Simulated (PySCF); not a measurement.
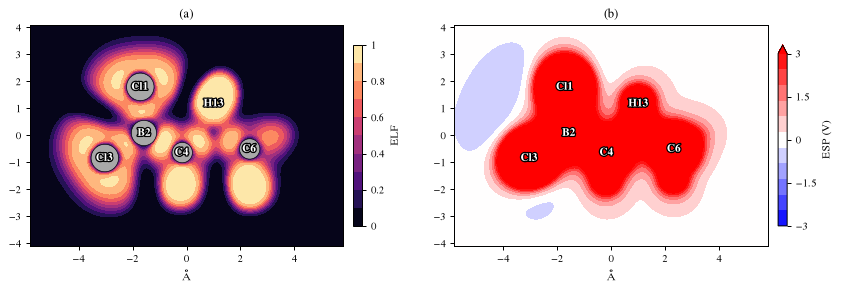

C$_{7}$H$_{11}$BCl$_{2}$. (a) ELF; (b) molecular electrostatic potential on the plane of atoms Cl1, B2 and Cl3. Grey discs cover the atomic cores in the ELF map.

Geometry: GFN2-xTB.

These are results of PySCF, PBE0/pcSseg-1, SCF density, gas phase, non-relativistic, not measurements.

```xyz
21

Cl    2.5452   -0.2448    2.1673
B     2.4819   -0.2182    0.4538
Cl    3.8304   -0.8381   -0.4162
C     1.1751    0.2672   -0.3262
C     0.3466    1.3320    0.4080
C    -0.9926    1.5438   -0.2880
C    -1.8796    0.3127   -0.1180
C    -1.1601   -0.9556   -0.5337
C    -0.3612   -1.7266    0.4777
C     0.3407   -0.9851   -0.6195
H     1.4474    0.6823   -1.3044
H     0.9139    2.2645    0.4236
H     0.1747    1.0337    1.4428
H    -1.4963    2.4155    0.1325
H    -0.8222    1.7304   -1.3501
H    -2.7854    0.4302   -0.7153
H    -2.1848    0.2359    0.9286
H    -1.6846   -1.5416   -1.2786
H    -0.3725   -2.8058    0.4460
H    -0.2987   -1.3244    1.4770
H     0.7732   -1.5910   -1.4076
```

### What do the fields say about this system?

- The plane passes through Cl, B, C and H nuclei.
- C–B (1.60 Å): the ELF peaks at about 1 between the atoms; a covalent bond.
- B–Cl (1.71 Å): the ELF peaks at about 0.90 between the atoms: a shared but strongly polarised pair.
- The ELF also peaks beside Cl3 and Cl1, away from the bonds: lone-pair regions.
- Outside the dense part of the molecule the potential is most negative (−0.5 V) near Cl3.

Cost: the PBE0/pcSseg-1 NMR shielding run behind this (21 atoms in its input) took 1.9 min of wall time on one thread of Arm Neoverse N1, with a peak memory of 1.1 GiB. The host was shared with other jobs.
